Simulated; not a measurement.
A series of calculations on C2H9NSi

**1. Relaxation**

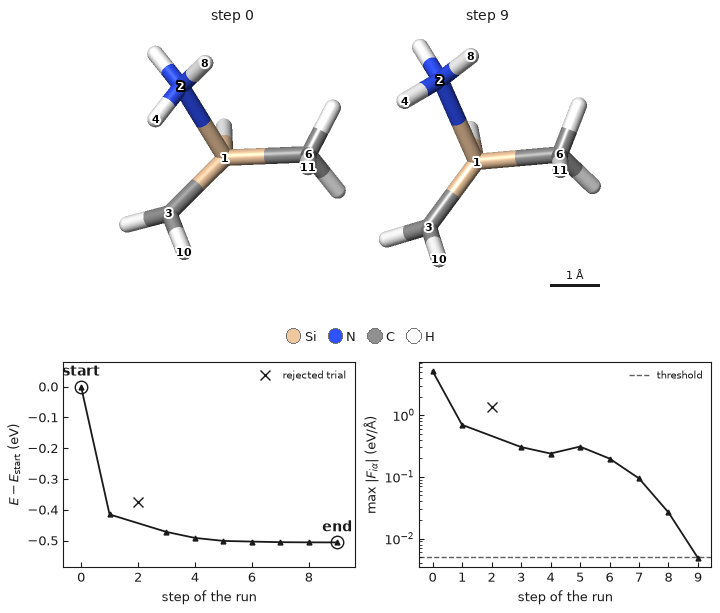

First and last geometry of a relaxation of C₂H₉NSi (started from a transition state, displaced along its imaginary mode), with the history of the run. Style: stick. Shown face on.

Theory: RKS PBE0-D4/def2-TZVP.

Input file:
```yaml
crystal:
  periodic: [false, false, false]
  atoms:
    - {symbol: Si, position_ang: [-0.357871, 0.032673, -0.557324]}
    - {symbol: N, position_ang: [0.791707, 1.285665, 0.501423]}
    - {symbol: C, position_ang: [-1.682913, 0.246607, 0.539400]}
    - {symbol: H, position_ang: [0.075202, 1.290230, 1.084973]}
    - {symbol: H, position_ang: [-0.224024, 0.735494, -1.879253]}
    - {symbol: C, position_ang: [0.675155, -1.529299, -0.551392]}
    - {symbol: H, position_ang: [0.965174, 2.210675, 0.111799]}
    - {symbol: H, position_ang: [1.637959, 0.934702, 0.944818]}
    - {symbol: H, position_ang: [-2.438871, 0.997814, 0.325984]}
    - {symbol: H, position_ang: [-2.025501, -0.586852, 1.136849]}
    - {symbol: H, position_ang: [0.757355, -1.928389, 0.462712]}
    - {symbol: H, position_ang: [0.148187, -2.275235, -1.152127]}
    - {symbol: H, position_ang: [1.678541, -1.413983, -0.967864]}
basis:
  gaussian: {orbitals: def2-TZVP}
hamiltonian: {xc: pbe0, dispersion: d4}
relax: {f_tol: 0.005, max_steps: 200}
```

**Read the history and describe the run.**

It converged. H4 moves most after the best rigid fit: 0.48 Å. Largest moves by element: H 0.48 Å, C 0.34 Å, N 0.17 Å, Si 0.12 Å. Among the contacts that change: Si1–N2 2.003 → 2.118 Å, N2–H4 0.924 → 1.017 Å, Si1–C3 1.733 → 1.713 Å, Si1–H5 1.503 → 1.492 Å. Bond angles that change, for instance: N2–Si1–C3 91.6° → 109.1°, Si1–N2–H4 83.8° → 99.7°, N2–Si1–C6 101.7° → 94.7°. After 8 accepted moves (9 points after the start) the energy has fallen by 0.506 eV. Largest force component: 5.2 eV/Å at the start, 0.0049 eV/Å at the end. The line search rejected the trial step at point 2 of the run, counted from 0.

```tsv
step	E − E(0), eV	largest force component, eV/Å	note
0	0.0000	5.1640	
1	-0.4151	0.6961	
2	-0.3741	1.3660	rejected
3	-0.4719	0.3041	
4	-0.4914	0.2387	
5	-0.5012	0.3091	
6	-0.5034	0.1979	
7	-0.5053	0.0944	
8	-0.5059	0.0265	
9	-0.5060	0.0049
```

**2. Relaxation**

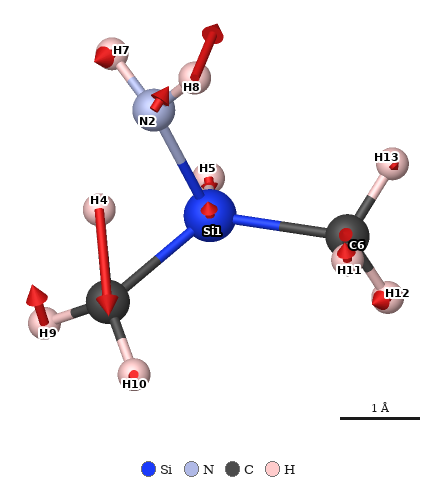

This is a relaxation of C2H9NSi (started from a transition state, displaced along its imaginary mode). The starting structure is drawn; red arrows show the displacements, at their true length. The two geometries are superimposed by the best rigid fit.

The picture is a ball-and-stick view, seen face on.

Level of theory: RKS PBE0-D4/def2-TZVP. Set-up: force threshold 0.005 eV/Å; at most 200 steps.

Atoms of which element are displaced furthest, and by how much?

Answer. Hydrogen: up to 1.45 Å, against 0.37 Å for nitrogen.

What did the optimiser do to the structure, and how much energy did it gain?

Answer. An H atom moves most after the best rigid fit: 1.45 Å. By element the largest moves are H 1.45 Å, N 0.37 Å, Si 0.24 Å, C 0.17 Å. Near-neighbour distances that change, for instance: H–N 1.468 → 3.139 Å, H–Si 1.870 → 2.476 Å, C–H 1.310 → 1.093 Å, N–Si 1.811 → 1.728 Å. Among the angles between lasting bonds that change: Si–C–H 71.0° → 110.9°, N–Si–C 88.3° → 107.8°, H–C–H 125.8° → 108.4°. Among other motions, groups turn about N–Si by about 55°. Over 16 accepted moves (19 points after the start) the energy falls by 2.129 eV. Largest force component: 3 eV/Å at the start, 0.0016 eV/Å at the end. The line search rejected the trial steps at points 11, 13, 16 of the run, counted from 0. The run took of the order of 2.7 core-minutes on a shared host.

**3. Reaction**

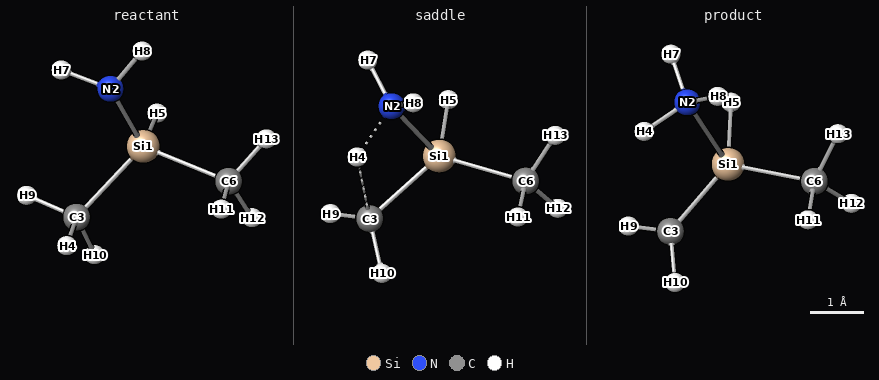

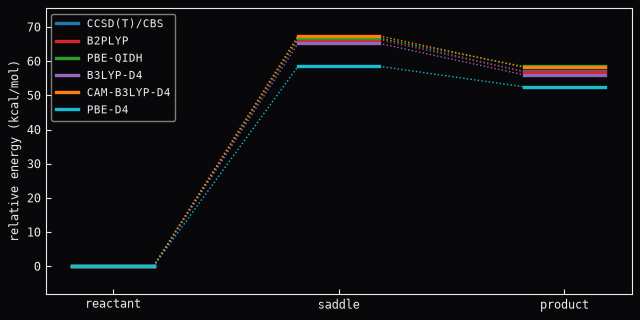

A reaction step of C₂H₉NSi, with its energy diagram. Style: ball-and-stick. Shown at a tilt. Dashed sticks mark bonds that form or break.

Stationary points at PBE0-D4/def2-TZVP, single-point energies with CCSD(T)/CBS, B2PLYP, PBE-QIDH, B3LYP-D4, CAM-B3LYP-D4, PBE-D4 (def2-TZVPP where no basis is named). The energies are electronic, without zero-point or thermal terms, and both ends are the relaxed geometries reached downhill from the saddle, with any fragments still in contact. CCSD(T)/CBS stands for a frozen-core estimate: MP2 correlation extrapolated from def2-TZVPP and def2-QZVPP, CCSD(T) minus MP2 from the smaller set.

### Describe the step and its energetics.

From the reactant over the saddle to the product, a bond forms: N2–H4 (3.14 → 1.19 → 1.02 Å). A bond breaks: C3–H4 (1.09 → 1.71 → 2.92 Å). Bonds that stay but change much: Si1–N2 (1.73 → 1.91 → 2.12 Å). The saddle has one imaginary mode, 1165i cm⁻¹. The end the product keeps a soft imaginary mode of 94i cm⁻¹, so it isn't quite a minimum. With CCSD(T)/CBS the barrier is 66.8 kcal/mol from the reactant and 9.8 kcal/mol from the product, and the product lies 57.0 kcal/mol above the reactant.

```csv
level,barrier from the reactant (kcal/mol),barrier from the product (kcal/mol),the product less the reactant (kcal/mol)
CCSD(T)/CBS,66.8,9.8,57.0
B2PLYP,66.3,9.4,56.9
PBE-QIDH,66.7,8.2,58.5
B3LYP-D4,65.2,9.2,56.0
CAM-B3LYP-D4,67.4,9.2,58.2
PBE-D4,58.5,6.0,52.5
```

Against CCSD(T)/CBS, PBE-QIDH comes closest on the barrier from the reactant (−0.1 kcal/mol) and PBE-D4 misses most (−8.3 kcal/mol).
